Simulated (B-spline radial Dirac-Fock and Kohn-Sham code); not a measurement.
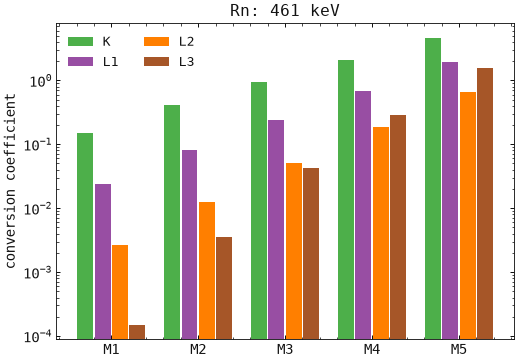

Internal conversion coefficients by shell for magnetic multipoles at a transition energy of 461 keV (K and L shells). The figure is for radon (Z = 86). Level of theory: a Dirac–Hartree–Slater potential of the neutral atom, no hole, surface-current nucleus; calculated with a B-spline radial atomic code.

Which of the shells shown converts most for M1?

K, with α = 0.152 out of 0.179 for those shown.

How does the sum of the shells shown change with multipole order?

From 0.179 for M1 to 8.76 for M5.

What are the L1 : L2 : L3 ratios for M1?

162 : 18.0 : 1.
